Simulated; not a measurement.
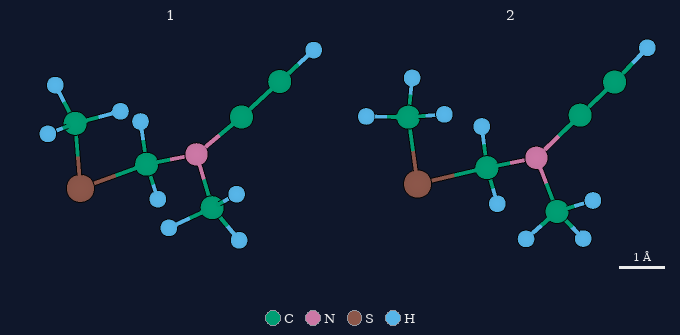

Two geometries of C₅H₉NS, drawn at one scale. One is the start of a relaxation, the other its converged end. A ball-and-stick model, seen at a tilt.

Level of theory: RKS LDA/STO-3G. (no spin polarisation; force threshold 0.02 eV/Å; at most 40 steps)

Which geometry has the lower energy?

Answer. Structure 1 is the relaxed one. The run prepares the start of a later molecular dynamics calculation, from a guessed geometry. The largest move after the best rigid fit is that of an H atom, 0.74 Å. By element the largest moves are H 0.74 Å, C 0.21 Å, N 0.16 Å, S 0.15 Å. Among the contacts that change: C–H 1.026 → 1.111 Å, C–C 1.136 → 1.215 Å, C–N 1.450 → 1.375 Å, C–N 1.415 → 1.485 Å. Bond angles that change, for instance: N–C–H 117.2° → 104.6°, H–C–H 102.1° → 109.5°, C–S–C 99.7° → 95.3°. Among other motions, groups turn about C–S by about 25°. Over 10 geometry steps the energy falls by 1.101 eV. Largest force component: 10 eV/Å at the start, 0.019 eV/Å at the end.

Limits of the set-up: STO-3G is a minimal basis, so the numbers are rough.

Run time: the LDA/STO-3G relaxation behind this (16 atoms in its input) took 31 s of wall time on one thread (processor not recorded). Launch command: `dft run input.yaml --threads 1 --pin off --max-ram 2048MiB --backend cpu --events-out ev --progress --plain --runs-dir out`. The program was a development build.
